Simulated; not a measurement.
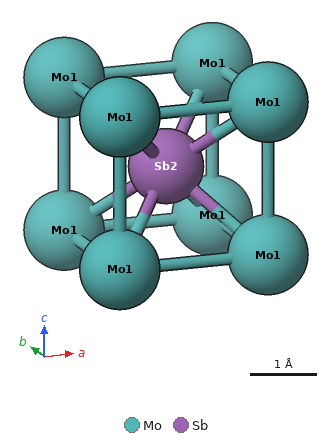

The structure as given in the input (ball-and-stick view of the cell of the calculation, seen slightly off an axis; atoms are numbered from 1 in the order of the input).

**SbMo: single-point calculation**

SbMo (2 atoms in the cell), computed with DFT, LDA, plane waves, PAW, Ueff = 1 eV on Mo d, no spin polarisation.

Figures and captions count atoms from 1; the log counts them from 0 in places.

**Log**
```
Mo: projections on atomic orbitals take those of the free atom [Ar 3d10] 4s2 4p6 4d5 5s1, of charge +0.00 (hamiltonian.pseudopotentials.projection_atoms); the dataset's partial waves leave at most 6.0e-6 of an orbital's norm unspanned inside its sphere
Sb: projections on atomic orbitals take those of the free atom [Kr] 4d10 5s2 5p3, of charge +0.00 (hamiltonian.pseudopotentials.projection_atoms); the dataset's partial waves leave at most 3.6e-6 of an orbital's norm unspanned inside its sphere
Engine: dft, aarch64-unknown-linux-gnu
Pseudopotentials: kind: paw
Pseudopotential: Mo, paw, valence charge 14, recommended cutoff 420 eV (normal), Mo.paw
Pseudopotential: Sb, paw, valence charge 15, recommended cutoff 420 eV (normal), Sb.paw
Functional definition: SPW92
  exchange = slater_x
  correlation = pw_c
Crystal: 2 atoms, lattice volume = 13.895 Å³
Basis set: ecut = 450.3484423711014 eV, 305 PW (Γ)
Bands: 19, of which v1, the nominal top of the filled ones, is band 15 counted from 1 (14 counted from 0)
Symmetry: 48 space group operations
Space group: Pm-3m (ITA 221), of the structure as read, at distance tolerance 2.4e-5 Å
k-points: 84 of 2197
Non-local potential: Mo, projectors of the file, l = 0: 3, l = 1: 2, l = 2: 2, l = 3: 1
Non-local potential: Sb, projectors of the file, l = 0: 2, l = 1: 2, l = 2: 2, l = 3: 2
PAW form: soft (Blöchl's): semilocal exchange-correlation on the pseudo side does not see the compensation charge
PAW frozen core: Mo, regenerated for the run's functional, and the local potential with it (the file was generated under x = pbe(κ = 0.804, μ = 0.2195149727645171), c = pbe(β = 0.06672455060314922))
PAW frozen core: Sb, regenerated for the run's functional, and the local potential with it (the file was generated under x = pbe(κ = 0.804, μ = 0.2195149727645171), c = pbe(β = 0.06672455060314922))
PAW one-centre angular grid: Mo, 590 points (default); XC on 64 Gauss nodes
PAW one-centre angular grid: Sb, 590 points (default); XC on 64 Gauss nodes
Initial density: superposition of atomic densities (chi_scale 0.1, normalization cell, long waves kept (reshape's long-wave potential 0.00 eV rms))
Initial wavefunctions: pseudopotential atomic-orbital guess
Functional: x = slater, c = lda
SCF iter   1: F=—  HF=-11139.569729 eV  |F-HF|=—  |Δ(HF+E_count)|=         —  Δρ=8.45e-2  dr2=9.70e-1  ethr=3.10e-3  ⟨swp⟩=5.9  Hψ=8753  notcnv=0
preconditioner: auto → none  [metal: Δε(μ)=0.081 eV  Ē_g=31.896 eV  σ=0.080 eV  W_gap=0.25  n_scr=6 (ndim 8)  ℏωp=51.8 eV  f_vac=0.000  D(μ)=0.44/eV (n_scr^D=0)  sad-step TF]
SCF iter   2: F=—  HF=-11139.927143 eV  |F-HF|=—  |Δ(HF+E_count)|=   3.57e-1  Δρ=5.27e-2  dr2=3.48e-1  ethr=3.10e-3  ⟨swp⟩=2.0  Hψ=2629  notcnv=0  defer=11
SCF iter   3: F=—  HF=-11139.975466 eV  |F-HF|=—  |Δ(HF+E_count)|=   4.83e-2  Δρ=8.86e-3  dr2=7.62e-3  ethr=1.20e-3  ⟨swp⟩=3.3  Hψ=3129  notcnv=0  defer=11
SCF iter   4: F=—  HF=-11139.974801 eV  |F-HF|=—  |Δ(HF+E_count)|=   6.66e-4  Δρ=4.91e-3  dr2=3.70e-3  ethr=2.63e-5  ⟨swp⟩=2.3  Hψ=3245  notcnv=0  defer=11
SCF iter   5: F=—  HF=-11139.973668 eV  |F-HF|=—  |Δ(HF+E_count)|=   1.13e-3  Δρ=1.61e-3  dr2=3.94e-4  ethr=1.28e-5  ⟨swp⟩=2.2  Hψ=2099  notcnv=0  defer=11
SCF iter   6: F=—  HF=-11139.973541 eV  |F-HF|=—  |Δ(HF+E_count)|=   1.28e-4  Δρ=2.73e-4  dr2=1.20e-5  ethr=1.36e-6  ⟨swp⟩=2.2  Hψ=2310  notcnv=0  defer=11
SCF iter   7: F=—  HF=-11139.973536 eV  |F-HF|=—  |Δ(HF+E_count)|=   4.96e-6  Δρ=2.77e-5  dr2=8.48e-8  ethr=3.45e-10  ⟨swp⟩=7.5  Hψ=10104  notcnv=0
SCF iter   8: F=-11139.973536 eV  HF=-11139.973536 eV  |F-HF|=3.29e-9  |Δ(HF+E_count)|=   2.98e-8  Δρ=5.06e-6  dr2=2.98e-9  ethr=2.92e-10  ⟨swp⟩=3.1  Hψ=5811  notcnv=0
SCF 1 converged in 8 iterations: F = -11139.973536 eV  dr2 = 2.98e-9
  greatest PAW one-centre occupation: 1.033 electrons in one spin orbital (limit 2), on the Mo atom at site 0 (counted from 0), in its partial waves of l = 1
```

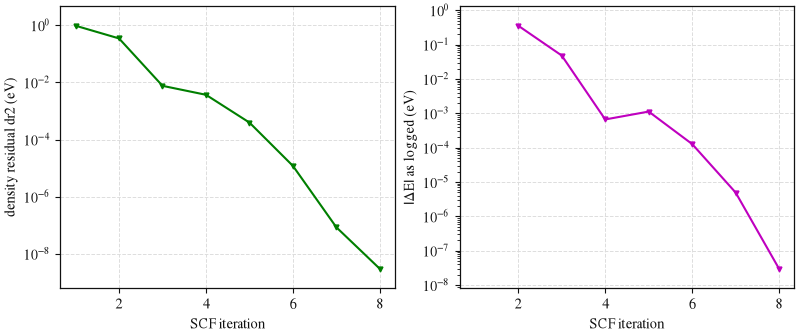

Convergence of the self-consistent field: density residual dr2 and size of the energy change against the SCF iteration. The residual falls at every step.

```
NSCF: frozen V_eff on 57 k-points
SCF converged after 8 iterations
Free energy (F): -11139.973536 eV
Harris-Foulkes:  -11139.973536 eV  (|F-HF|=3.29e-9)
Internal energy: -11139.962922 eV  (E = F + TS)
E sigma→0 (E₀):  -11139.968229 eV
Entropy (-TS):   -0.010614 eV (-5.307 meV/atom)
Fermi energy:    50.568973 eV
--- Per-component energies (eV) ---
  E_band       = 699.828288
  E_kinetic    = 789.433806
  E_local      = -418.560283  (includes V_loc(G=0)·N_el)
  E_nonlocal   = 565.817965
  E_hartree    = 412.923518
  E_xc         = -357.513826
  E_vxc        = -374.221925  (∫ρ·V_xc dr)
  E_hubbard    = 0.973964  (on-site DFT+U / exact-exchange correction)
  E_vhub       = -1.721530  (the Hubbard potential's part of the band-sum identity)
  E_paw        = -7548.030957  (= ΣΔE_a)
  E_vpaw       = -686.766860  (= ΣTr[D̂ρ^β])
  E_aug_tail   = -0.000011  (compensation charges beyond the density's cutoff)
  E_ewald      = -4586.038737
  E_core_change = 1.031640  (= ΣΔE_core)
  E_smearing   = -0.010614  (= −TS)
  E_closure    = 0.000000  (closes the sum)
  Σ components = -11139.973536   (vs F -11139.973536, Δ=0.00e0)
--- Forces (eV/Å), atoms counted from 1 ---
  atom   1  Mo     0.00000000     0.00000000    -0.00000000
  atom   2  Sb     0.00000000    -0.00000000    -0.00000000
  max |Σ_I F_I| component: 6.81e-29 eV/Å
--- Stress (GPa, compression-positive) ---
     1278.279146      -0.000000       0.000000
        0.000000    1278.279146       0.000000
        0.000000       0.000000    1278.279146
  P = ⅓ Tr σ = 1278.2791 GPa (12782.791 kbar)
--- Band table (eV; the first three rows and the last of 84) ---
  k-point 0: bands = ["-11.9092", "14.9229", "14.9229", "14.9229", "15.5787", "15.5787", "17.6144", "17.6144", "17.6144", "30.3331", "40.8709", "40.8709", "52.2914", "52.2914", "52.2914", "56.1390", "56.1390", "56.1390", "61.0646"]
  k-point 1: bands = ["-11.8647", "14.3243", "14.7659", "14.7659", "15.5993", "15.9758", "17.6241", "17.8042", "17.8042", "30.6841", "40.7966", "41.0974", "50.9036", "50.9036", "52.1763", "55.5966", "57.4812", "57.4812", "60.6356"]
  k-point 2: bands = ["-11.7400", "13.2803", "14.4059", "14.4059", "15.6571", "16.5240", "17.6510", "18.2581", "18.2581", "31.6014", "40.5897", "41.6928", "48.6879", "48.6879", "51.8671", "54.3531", "59.4320", "59.4320", "59.7245"]
  k-point 83: bands = ["-9.9547", "10.0023", "10.0023", "10.0998", "18.6378", "18.6378", "20.0896", "20.2837", "20.2837", "34.9600", "35.1605", "35.1605", "47.4703", "56.1480", "56.1480", "60.3418", "61.9524", "61.9524", "64.9159"]
Occupation matrices written to [file]
--- Löwdin populations: 2 sites ---
  site symbol       q [e]
     0     Mo     15.5612
     1     Sb     13.1850
  spilling = 0.008753 (of n_electrons = 29.000000)
```

**File populations.tsv**
```
# site	symbol	l	j	q
# orbitals = lowdin
# n_electrons = 29.000000
# spilling = 0.008753
# projection_atom_Mo: [Ar 3d10] 4s2 4p6 4d5 5s1
# projection_atom_Sb: [Kr] 4d10 5s2 5p3
0	Mo	0_4S	-	1.811993
0	Mo	0_5S	-	0.380075
0	Mo	1_4P	-	5.870633
0	Mo	2_4D	-	7.498492
1	Sb	0_5S	-	0.837795
1	Sb	1_5P	-	2.392628
1	Sb	2_4D	-	9.954557
```

This output came from the following input.

**The input**
```yaml
crystal:
  lattice:
    - [2.4040789195, 0.0, 0.0]
    - [0.0, 2.4040789195, 0.0]
    - [0.0, 0.0, 2.4040789195]
  atoms:
    - { symbol: Mo, position: [0.0, 0.0, 0.0] }
    - { symbol: Sb, position: [0.5, 0.5, 0.5] }
kpoints:
  mp_grid: { grid: [13, 13, 13] }
  band_path:
    path:
      - [0.0, 0.0, 0.0]
      - [0.0, 0.5, 0.0]
      - [0.5, 0.5, 0.0]
      - [0.0, 0.0, 0.0]
      - [0.5, 0.5, 0.5]
      - [0.0, 0.5, 0.0]
      - [0.5, 0.5, 0.5]
      - [0.5, 0.5, 0.0]
    npoints: 8
scf:
  occupations: { method: fermi_dirac, width: 0.08 }
hamiltonian:
  xc: lda
  pseudopotentials: { kind: paw }
  hubbard: { sites: [{ species: Mo, l: d, u_eff: 1.0 }], double_counting: fll }
output:
  forces: true
  stress: true
  eigenvalues: true
  populations: true
basis:
  ecutwfc: "33.1 Ry"
```

Launched with:
```bash
dft run input.yaml --threads 1 --pin off --max-ram 2048MiB --backend cpu --events-out ev --progress --plain --runs-dir out
```

**Summary**

| quantity | value |
| --- | --- |
| outcome | converged |
| space group (tolerance 0.01 Å) | Pm-3m (221) |
| electrons treated | 29 |
| free energy | −11139.9735 eV |
| Fermi energy | 50.569 eV |
| pressure | 1278.28 GPa |
| largest force (length of the vector) | under 0.001 eV/Å |
| hardware | 1 thread of Arm Neoverse V2, 24 GiB of memory available, shared host |
| wall time | 6 s |
| peak memory | 0.31 GiB |

**Remarks**

Settings chosen away from the usual ones: basis.ecutwfc = "33.1 Ry", hamiltonian.hubbard = {"sites": [{"species": "Mo", "l": "d", "u_eff": 1.0}], "double_counting": "fll"}. The cell is under a pressure of 1278 GPa at this level, so it is not at its equilibrium volume.
